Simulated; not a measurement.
## Single-point calculation of WSe

WSe (Pm-3m, 2 atoms in the cell), computed with DFT PBEsol+U, scalar-relativistic, plane waves, PAW, Ueff = 5 eV on W d, spin-polarised.

The structure was built on a prototype by a generator; it need not be a known phase. It belongs to a series of runs on one base structure; here: large parallel starting moments. Figures and captions count atoms from 1; the log counts them from 0 in places.

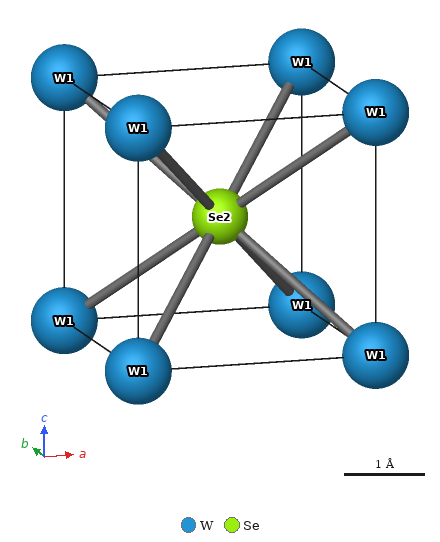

Fig. 1: The structure (ball-and-stick view of the cell of the calculation, seen slightly off an axis; atoms are numbered from 1 in the order of the input). An atom can appear more than once, as a periodic image.

### Key numbers

| quantity | value |
| --- | --- |
| outcome | converged |
| space group (tolerance 0.01 Å) | Pm-3m (221) |
| electrons treated | 30 |
| free energy | −15674.1113 eV |
| Fermi energy | 21.007 eV |
| gap on the k-point mesh | none (metallic) |
| net moment of the cell | 1.52 μB |
| integrated absolute moment | 1.85 μB |
| pressure | 15.13 GPa |
| largest force (length of the vector) | under 0.001 eV/Å |
| hardware | 1 thread of Arm Neoverse V1, 24 GiB of memory available, shared host |
| wall time | 27 s |
| peak memory | 0.41 GiB |

### Remarks

The electronic state found may not be the lowest one. Spin–orbit coupling is left out, which matters for W. The cell is under a pressure of 15.1 GPa at this level, so it is not at its equilibrium volume.

### The input
```yaml
crystal:
  lattice:
    - [3.1121418422, 0.0, 0.0]
    - [0.0, 3.1121418422, 0.0]
    - [0.0, 0.0, 3.1121418422]
  atoms:
    - { symbol: W, position: [0.0, 0.0, 0.0], spin: 2.5 }
    - { symbol: Se, position: [0.5, 0.5, 0.5] }
basis:
  ecutwfc: 420
kpoints:
  mp_grid: { grid: [14, 14, 14] }
hamiltonian:
  xc: pbesol
  hubbard: { sites: [{ species: W, l: d, u_eff: 5.0 }] }
scf:
  occupations: { method: gaussian, width: 0.05 }
output:
  forces: true
  stress: true
  eigenvalues: true
  populations: true
magnetization:
  spin_polarized: true
```

Run as:
```bash
dft run input.yaml --threads 1 --pin off --max-ram 2560MiB --backend cpu --events-out ev --progress --plain --runs-dir out
```

### Log
```
W: projections on atomic orbitals take those of the free atom [Kr 4d10 4f14] 5s2 5p6 5d4 6s2, of charge +0.00 (hamiltonian.pseudopotentials.projection_atoms); the dataset's partial waves leave at most 6.5e-5 of an orbital's norm unspanned inside its sphere
Se: projections on atomic orbitals take those of the free atom [Ar] 3d10 4s2 4p4, of charge +0.00 (hamiltonian.pseudopotentials.projection_atoms); the dataset's partial waves leave at most 2.3e-6 of an orbital's norm unspanned inside its sphere
Engine: dft, aarch64-unknown-linux-gnu
Pseudopotentials: kind: paw
Pseudopotential: W, paw, valence charge 14, recommended cutoff 420 eV (normal), W.paw
Pseudopotential: Se, paw, valence charge 16, recommended cutoff 420 eV (normal), Se.paw
Functional definition: PBEsol
  exchange = pbesol_x
  correlation = pbesol_c
Crystal: 2 atoms, lattice volume = 30.142 Å³
Basis set: ecut = 420 eV, 619 PW (Γ), exchange–correlation on 48×48×48 points (8 copies of the dense FFT grid, shifted against one another)
Bands: 21, of which v1, the nominal top of the filled ones, is band 15 counted from 1 (14 counted from 0)
Symmetry: 48 space group operations
Space group: Pm-3m (ITA 221), of the structure as read, at distance tolerance 3.1e-5 Å
Magnetic group: BNS 221.92 (UNI 1594), of the structure as read, at distance tolerance 3.1e-5 Å
k-points: 120 of 2744
Non-local potential: W, projectors of the file, l = 0: 3, l = 1: 2, l = 2: 2, l = 3: 1
Non-local potential: Se, projectors of the file, l = 0: 2, l = 1: 2, l = 2: 3, l = 3: 1
PAW form: soft (Blöchl's): semilocal exchange-correlation on the pseudo side does not see the compensation charge
PAW frozen core: W, regenerated for the run's functional, and the local potential with it (the file was generated under x = pbe(κ = 0.804, μ = 0.2195149727645171), c = pbe(β = 0.06672455060314922))
PAW frozen core: Se, regenerated for the run's functional, and the local potential with it (the file was generated under x = pbe(κ = 0.804, μ = 0.2195149727645171), c = pbe(β = 0.06672455060314922))
PAW one-centre angular grid: W, 590 points (default); XC on 64 Gauss nodes
PAW one-centre angular grid: Se, 590 points (default); XC on 64 Gauss nodes
Initial density: superposition of atomic densities (chi_scale 0.1, normalization cell)
Starting moments: Σ|m| = 2.5 μB on 1 of 2 sites
Initial wavefunctions: pseudopotential atomic-orbital guess
Functional: x = pbesol(κ = 0.804, μ = 0.12345679012345678), c = pbesol(β = 0.046)
iter 1 solved again at ethr=3.24e-4 eV; its pass at ethr=3.10e-3 eV (dr2=9.73e-2 eV) is discarded
SCF iter   1: F=—  HF=-15673.204508 eV  |F-HF|=—  |Δ(HF+E_count)|=         —  Δρ=5.27e-2 (↑5.27e-2 ↓4.95e-2)  dr2=9.78e-2  dr2_m=6.89e-1  M=1.960 μB ∫|m|=2.164 μB  β_m=0.30  ethr=3.24e-4  ⟨swp⟩=1.0  Hψ=30171  notcnv=0
preconditioner: auto → none  [metal: Δε(μ)=0.035 eV  Ē_g=11.346 eV  σ=0.050 eV  W_gap=0.37  n_scr=6 (ndim 8)  ℏωp=23.4 eV  f_vac=0.000  D(μ)=0.94/eV (n_scr^D=6)  sad-step TF]
SCF iter   2: F=—  HF=-15673.578364 eV  |F-HF|=—  |Δ(HF+E_count)|=   3.74e-1  Δρ=3.75e-2 (↑3.75e-2 ↓3.67e-2)  dr2=5.73e-2  dr2_m=3.62e-1  M=1.924 μB ∫|m|=2.159 μB  β_m=0.30  ethr=3.24e-4  ⟨swp⟩=2.1  Hψ=6572  notcnv=0  defer=2
SCF iter   3: F=—  HF=-15673.791387 eV  |F-HF|=—  |Δ(HF+E_count)|=   2.13e-1  Δρ=2.69e-2 (↑2.69e-2 ↓2.68e-2)  dr2=8.42e-3  dr2_m=1.96e-1  M=1.881 μB ∫|m|=2.139 μB  β_m=0.30  ethr=1.91e-4  ⟨swp⟩=2.2  Hψ=8214  notcnv=0  defer=168
SCF iter   4: F=—  HF=-15673.917835 eV  |F-HF|=—  |Δ(HF+E_count)|=   1.26e-1  Δρ=1.99e-2 (↑1.92e-2 ↓1.99e-2)  dr2=4.83e-4  dr2_m=1.05e-1  M=1.855 μB ∫|m|=2.131 μB  β_m=0.30  ethr=2.81e-5  ⟨swp⟩=2.1  Hψ=8266  notcnv=0  defer=205
SCF iter   5: F=—  HF=-15673.992011 eV  |F-HF|=—  |Δ(HF+E_count)|=   7.42e-2  Δρ=1.47e-2 (↑1.42e-2 ↓1.47e-2)  dr2=9.87e-4  dr2_m=5.77e-2  M=1.835 μB ∫|m|=2.124 μB  β_m=0.30  ethr=1.61e-6  ⟨swp⟩=2.1  Hψ=9879  notcnv=0  defer=205
SCF iter   6: F=—  HF=-15674.036220 eV  |F-HF|=—  |Δ(HF+E_count)|=   4.42e-2  Δρ=1.11e-2 (↑1.06e-2 ↓1.11e-2)  dr2=9.83e-4  dr2_m=3.23e-2  M=1.817 μB ∫|m|=2.118 μB  β_m=0.30  ethr=1.61e-6  ⟨swp⟩=2.1  Hψ=8430  notcnv=0  defer=207
SCF iter   7: F=—  HF=-15674.063058 eV  |F-HF|=—  |Δ(HF+E_count)|=   2.68e-2  Δρ=8.54e-3 (↑7.95e-3 ↓8.54e-3)  dr2=1.26e-3  dr2_m=1.86e-2  M=1.795 μB ∫|m|=2.108 μB  β_m=0.30  ethr=1.61e-6  ⟨swp⟩=2.1  Hψ=7057  notcnv=0  defer=208
Mixer restart at iter 7: flushing history
spin-set hold released at iteration 7 (site moments contracting): the magnetisation degrees of freedom join the quasi-Newton model from the next iteration; the mixer history was flushed
SCF iter   8: F=—  HF=-15674.079258 eV  |F-HF|=—  |Δ(HF+E_count)|=   1.62e-2  Δρ=6.47e-3 (↑6.21e-3 ↓6.47e-3)  dr2=2.37e-4  dr2_m=1.11e-2  M=1.777 μB ∫|m|=2.098 μB  β_m=0.65  ethr=1.61e-6  ⟨swp⟩=2.1  Hψ=7381  notcnv=0  defer=215
SCF iter   9: F=—  HF=-15674.107194 eV  |F-HF|=—  |Δ(HF+E_count)|=   2.79e-2  Δρ=1.65e-3 (↑1.36e-3 ↓1.65e-3)  dr2=2.26e-3  dr2_m=3.50e-4  M=1.699 μB ∫|m|=2.046 μB  β_m=0.58  ethr=7.92e-7  ⟨swp⟩=2.8  Hψ=9847  notcnv=0  defer=216
SCF iter  10: F=—  HF=-15674.107685 eV  |F-HF|=—  |Δ(HF+E_count)|=   4.91e-4  Δρ=1.33e-3 (↑1.33e-3 ↓9.06e-4)  dr2=2.33e-4  dr2_m=3.23e-4  M=1.677 μB ∫|m|=2.025 μB  β_m=0.79  ethr=7.92e-7  ⟨swp⟩=2.1  Hψ=10699  notcnv=0  defer=256
SCF iter  11: F=—  HF=-15674.109760 eV  |F-HF|=—  |Δ(HF+E_count)|=   2.08e-3  Δρ=6.98e-4 (↑6.36e-4 ↓6.98e-4)  dr2=3.84e-6  dr2_m=1.22e-4  M=1.623 μB ∫|m|=1.976 μB  β_m=0.90  ethr=7.77e-7  ⟨swp⟩=2.1  Hψ=7813  notcnv=0  defer=266
SCF iter  12: F=—  HF=-15674.110858 eV  |F-HF|=—  |Δ(HF+E_count)|=   1.10e-3  Δρ=4.72e-4 (↑4.72e-4 ↓4.50e-4)  dr2=1.06e-5  dr2_m=5.50e-5  M=1.571 μB ∫|m|=1.925 μB  β_m=0.95  ethr=1.28e-8  ⟨swp⟩=3.6  Hψ=11082  notcnv=0  defer=277
SCF iter  13: F=—  HF=-15674.111260 eV  |F-HF|=—  |Δ(HF+E_count)|=   4.02e-4  Δρ=2.48e-4 (↑2.48e-4 ↓1.91e-4)  dr2=1.38e-5  dr2_m=8.75e-6  M=1.537 μB ∫|m|=1.887 μB  β_m=0.97  ethr=1.28e-8  ⟨swp⟩=3.1  Hψ=11303  notcnv=0  defer=284
SCF iter  14: F=—  HF=-15674.111310 eV  |F-HF|=—  |Δ(HF+E_count)|=   4.97e-5  Δρ=8.77e-5 (↑7.93e-5 ↓8.77e-5)  dr2=9.19e-6  dr2_m=6.36e-7  M=1.522 μB ∫|m|=1.868 μB  β_m=0.99  ethr=1.28e-8  ⟨swp⟩=3.1  Hψ=9876  notcnv=0  defer=285
SCF iter  15: F=—  HF=-15674.111310 eV  |F-HF|=—  |Δ(HF+E_count)|=   1.85e-7  Δρ=6.48e-5 (↑6.48e-5 ↓3.12e-5)  dr2=1.00e-6  dr2_m=5.44e-7  M=1.528 μB ∫|m|=1.875 μB  β_m=0.89  ethr=1.28e-8  ⟨swp⟩=2.0  Hψ=8334  notcnv=0  defer=285
iter 16 did not close the SCF: its close was put off for a magnetic moment that had not settled (scf_convergence_deferred on its scf_iter line)
SCF iter  16: F=-15674.111312 eV  HF=-15674.111312 eV  |F-HF|=1.69e-8  |Δ(HF+E_count)|=   2.54e-6  Δρ=6.99e-6 (↑6.99e-6 ↓5.66e-6)  dr2=5.49e-9  dr2_m=1.02e-8  M=1.525 μB ∫|m|=1.872 μB  β_m=0.91  ethr=3.33e-10  ⟨swp⟩=6.7  Hψ=23593  notcnv=0
iter 17 did not close the SCF: its close was put off for a magnetic moment that had not settled (scf_convergence_deferred on its scf_iter line)
SCF iter  17: F=-15674.111312 eV  HF=-15674.111312 eV  |F-HF|=6.45e-9  |Δ(HF+E_count)|=   5.45e-8  Δρ=4.33e-6 (↑4.33e-6 ↓2.98e-6)  dr2=1.02e-9  dr2_m=3.49e-9  M=1.524 μB ∫|m|=1.871 μB  β_m=0.90  ethr=1.83e-11  ⟨swp⟩=1.8  Hψ=15508  notcnv=0
SCF iter  18: F=-15674.111312 eV  HF=-15674.111312 eV  |F-HF|=3.77e-10  |Δ(HF+E_count)|=   1.88e-8  Δρ=1.08e-6 (↑1.08e-6 ↓7.93e-7)  dr2=1.18e-10  dr2_m=2.11e-10  M=1.525 μB ∫|m|=1.871 μB  ethr=3.39e-12  ⟨swp⟩=1.1  Hψ=14514  notcnv=0
SCF 1 converged in 18 iterations: F = -15674.111312 eV  dr2 = 1.18e-10
  greatest PAW one-centre occupation: 1.000 electrons in one spin orbital (limit 2), on the Se atom at site 1 (counted from 0), in its partial waves of l = 2
```

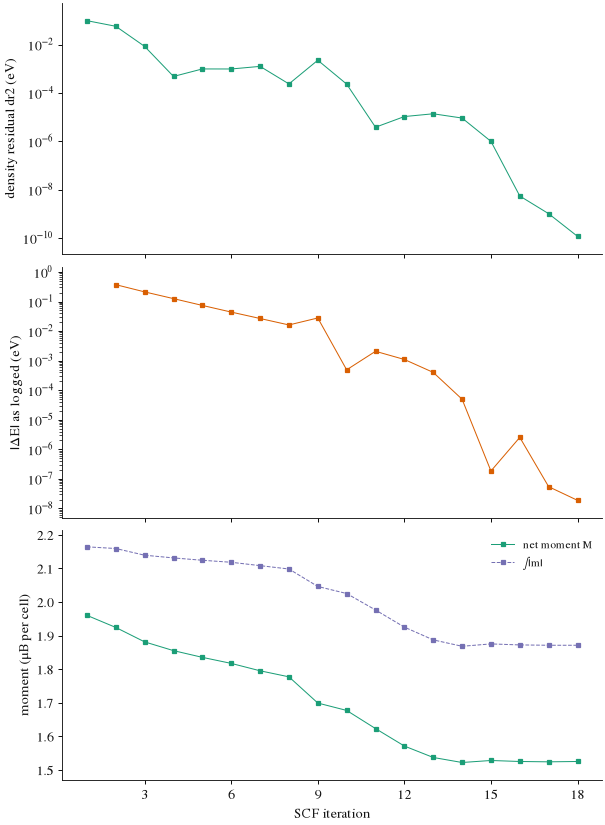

Fig. 2: Convergence of the self-consistent field: density residual dr2, size of the energy change and magnetic moment against the SCF iteration. The residual falls unevenly and jumps up by a factor of two or more 3 times on the way down. The net moment goes from 2.0 to 1.5 μB per cell.

```
SCF converged after 18 iterations
Magnetization: 1.5247 μB (15.7623 up, 14.2377 down)
Absolute magnetization: 1.8548 μB (∫|ρ↑−ρ↓|, with the PAW one-centre terms)
Spin contamination: 0.1011 ħ² per cell (⟨S²⟩ above its minimum at these occupations)
Per-site moments (μB) at R_I (Å): [(1.2762453723102418, 1.111767481904352), (-0.14631066147529953, 1.111767481904352)]
Free energy (F): -15674.111312 eV
Harris-Foulkes:  -15674.111312 eV  (|F-HF|=3.77e-10)
Internal energy: -15674.109995 eV  (E = F + TS)
E sigma→0 (E₀):  -15674.110654 eV
Entropy (-TS):   -0.001317 eV (-0.659 meV/atom)
Fermi energy:    21.007299 eV
--- Per-component energies (eV) ---
  E_band       = -316.654716
  E_kinetic    = 578.000179
  E_local      = -2341.983763  (includes V_loc(G=0)·N_el)
  E_nonlocal   = -585.014441
  E_hartree    = 1144.669617
  E_xc         = -371.600844
  E_vxc        = -340.845937  (∫ρ·V_xc dr)
  E_hubbard    = 5.119955  (on-site DFT+U / exact-exchange correction)
  E_vhub       = -2.831721  (the Hubbard potential's part of the band-sum identity)
  E_paw        = -10306.459652  (= ΣΔE_a)
  E_vpaw       = 86.682852  (= ΣTr[D̂ρ^β])
  E_aug_tail   = -0.000645  (compensation charges beyond the density's cutoff)
  E_ewald      = -3798.070643
  E_core_change = 1.230243  (= ΣΔE_core)
  E_smearing   = -0.001317  (= −TS)
  E_closure    = -0.000000  (closes the sum)
  Σ components = -15674.111312   (vs F -15674.111312, Δ=0.00e0)
--- Forces (eV/Å), atoms counted from 1 ---
  atom   1  W     -0.00000000     0.00000000     0.00000000
  atom   2  Se    -0.00000000    -0.00000000    -0.00000000
  max |Σ_I F_I| component: 6.85e-30 eV/Å
--- Stress (GPa, compression-positive) ---
       15.127417       0.000000       0.000000
        0.000000      15.127417      -0.000000
        0.000000      -0.000000      15.127417
  P = ⅓ Tr σ = 15.1274 GPa (151.274 kbar)
--- Band table (eV; the first three rows and the last of 240) ---
  k-point 0 ↑: bands = ["-53.3933", "-28.2741", "-28.2741", "-28.2712", "-28.2712", "-28.2712", "-17.7043", "-17.7043", "-17.7043", "3.4272", "15.8814", "15.8814", "18.6915", "18.6915", "18.6915", "20.2497", "20.2497", "20.2497", "22.6035", "30.7781", "30.7781"]
  k-point 1 ↑: bands = ["-53.3927", "-28.2741", "-28.2737", "-28.2713", "-28.2713", "-28.2712", "-17.7200", "-17.7027", "-17.7027", "3.5052", "15.6977", "15.9242", "18.3356", "18.3356", "18.4937", "20.2678", "20.6516", "20.6516", "23.1052", "30.3362", "30.9805"]
  k-point 2 ↑: bands = ["-53.3912", "-28.2740", "-28.2725", "-28.2717", "-28.2717", "-28.2711", "-17.7636", "-17.6984", "-17.6984", "3.7336", "15.0119", "16.0480", "17.7021", "17.7021", "18.4722", "20.3191", "21.4294", "21.4294", "24.1319", "29.3465", "31.6024"]
  k-point 119 ↓: bands = ["-52.7113", "-28.3027", "-28.3027", "-28.3027", "-28.2925", "-28.2925", "-17.0483", "-17.0483", "-17.0483", "7.8578", "13.3982", "13.3982", "13.3982", "23.4341", "23.4341", "23.4341", "24.3722", "24.3722", "28.0192", "28.0192", "28.0192"]
Occupation matrices written to [file]
--- Löwdin populations: 2 sites ---
  site symbol       q [e]    m [muB]
     0      W     13.8456     1.7213
     1     Se     15.9494    -0.2609
  spilling = 0.006833 (of n_electrons = 30.000000)
```

### File populations.tsv
```
# site	symbol	l	j	q_up	q_dn
# orbitals = lowdin
# n_electrons = 30.000000
# spilling = 0.006833
# projection_atom_W: [Kr 4d10 4f14] 5s2 5p6 5d4 6s2
# projection_atom_Se: [Ar] 3d10 4s2 4p4
0	W	0_5S	-	0.990589	0.990320
0	W	0_6S	-	0.338657	0.297679
0	W	1_5P	-	2.997531	2.997225
0	W	2_5D	-	3.456695	1.776920
1	Se	0_4S	-	0.911661	0.859404
1	Se	1_4P	-	1.932651	2.245897
1	Se	2_3D	-	4.999926	4.999842
```

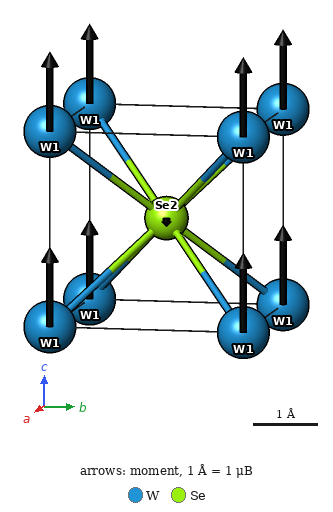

Fig. 3: Magnetic moments of the sites as black arrows (ball-and-stick view of the cell of the calculation, seen slightly off an axis; atoms are numbered from 1 in the order of the input); small moments hardly show. The run is collinear, so the axis drawn is arbitrary. Site moments: W1 (1.28 μB); Se2 (−0.15 μB). They are counted near the atoms and needn't add up to the moment of the cell.

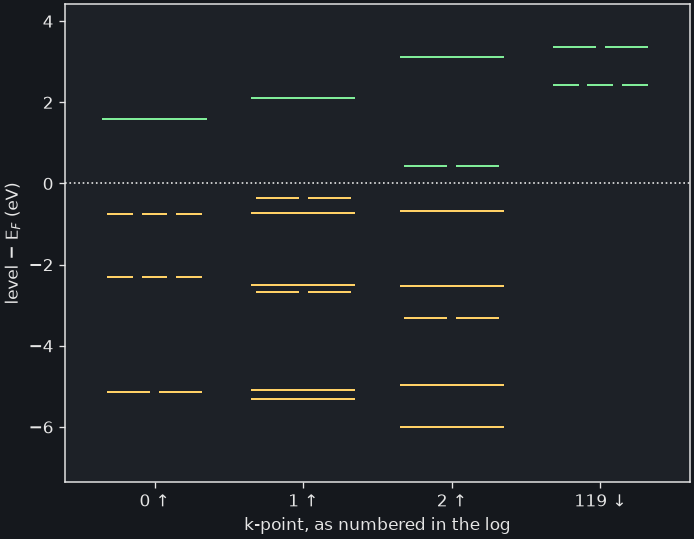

Fig. 4: Kohn–Sham levels near the Fermi level (dotted) at the few k-points that the log prints; levels within 0.02 eV of each other stand side by side. The system is metallic on the full mesh.
